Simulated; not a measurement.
## Run report: VCd, single-point calculation

System: VCd (P-6m2, 2 atoms in the cell).
Method: DFT, PBE, plane waves, PAW.

The structure was made by swapping elements on the sites of another compound; it need not be a known phase.

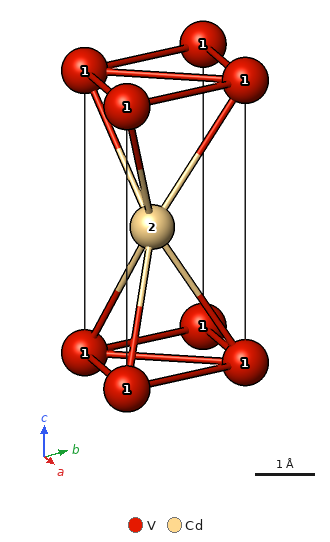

Fig. 1: The structure as given in the input (ball-and-stick view of the cell of the calculation, seen slightly off an axis; atoms are numbered from 1 in the order of the input). Near neighbours in the crystal (not all of them lie inside the picture): V has 6 Cd at 2.96 Å and 6 V at 2.84 Å; Cd has 6 Cd at 2.84 Å and 6 V at 2.96 Å.

The input
```yaml
crystal:
  lattice:
    - [2.8400136232, 0.0, 0.0]
    - [-1.4200068116, 2.4595239448, 0.0]
    - [0.0, 0.0, 4.937581796]
  atoms:
    - { symbol: V, position: [0.0, 0.0, 0.0], spin: 0.65 }
    - { symbol: Cd, position: [0.6666666667, 0.3333333333, 0.5], spin: 2.0 }
  symmetry: { detect: false }
basis:
  ecutwfc: 420
kpoints:
  mp_grid: { grid: [24, 24, 12] }
hamiltonian:
  xc: pbe
scf:
  occupations: { method: gaussian, width: 0.1 }
output:
  forces: true
  eigenvalues: true
  stress: true
magnetization:
  spin_polarized: true
```

Hardware: 1 thread of Intel Xeon (Granite Rapids), 128 GiB of memory available, shared host.

Launched with:
```bash
dft run input.yaml --threads 1 --pin off --max-ram 2560MiB --backend cpu --events-out ev --progress --plain --runs-dir out
```

Output
```
Engine: dft, x86_64-unknown-linux-gnu
Pseudopotentials: kind: paw
Pseudopotential: V, paw, valence charge 13, recommended cutoff 420 eV (normal), V.paw
Pseudopotential: Cd, paw, valence charge 20, recommended cutoff 420 eV (normal), Cd.paw
Functional definition: PBE
  parameter kappa = 0.804
  parameter beta = 0.06672455060314922
  exchange = pbe_x(kappa = kappa, mu = beta*pi^2/3)
  correlation = pbe_c(beta = beta)
name one with --spill-dir DIR, on a local disk that has 442.1 MiB free on top of a fifth of its size, which is kept free (a 1 TiB disk: 205.24 GiB free)
with nothing else changed it takes a maximum of at least 2.70 GiB, with nothing to spare, and 2.97 GiB leaves up to a tenth: --max-ram 2.97GiB where that set the maximum, else more of the term that did, and with no share typed, where 2.97 GiB is over 0.88 of the host's memory or its container's limit, a share of 0.88 or more that holds the maximum too (--max-ram-frac F), where one does; The budget is ten elevenths of this run's memory maximum, which was set by `override`, `--max-ram`. Only more of that lifts it, as far as the next of its terms, where there is one: `probe`, the memory found free on the host or within its container's limit (plus what this process already holds); `hard-limit-fraction`, `--max-ram-frac`'s share of the host's memory or its container's limit, at most the whole. Or run on fewer --threads (every phase holds memory for each worker), or reduce the deck (k-points, bands, cutoff, basis.xc_grid; a resume cannot: its deck is fixed); --dry-run prints the memory plan (there is none under scf.eigensolver.kind: dense, nor of a phonons: deck that is refused for the q-mesh of its integrals; under relax.cell it leaves out what runs after the relaxation; the manual's page Python interface lists what else it leaves out, under The engine at run.memory_plan())
```

Outcome

| quantity | value |
| --- | --- |
| outcome | refused by the program |
| space group (tolerance 0.01 Å) | P-6m2 (187) |

Diagnosis

Settings chosen away from the usual ones: crystal.symmetry set to {"detect": false}. The program refused the input: “memory limit exceeded: the `scf loop` phase needs 2.70 GiB against the run's memory maximum of 2.50 GiB; largest carriers: wavefunctions 1.53 GiB, open shells' way back 0.29 GiB, unmodelled-tail allowance 0.28 GiB, open shells' solve in a pass 0.27 GiB, plane-wave basis 0.15 GiB”

Run time: the run behind this (2 atoms in its input) lasted 24 s of wall time on one thread of Intel Xeon 6975P-C (Granite Rapids). The machine was shared, so the time is rough. The program was a development build.
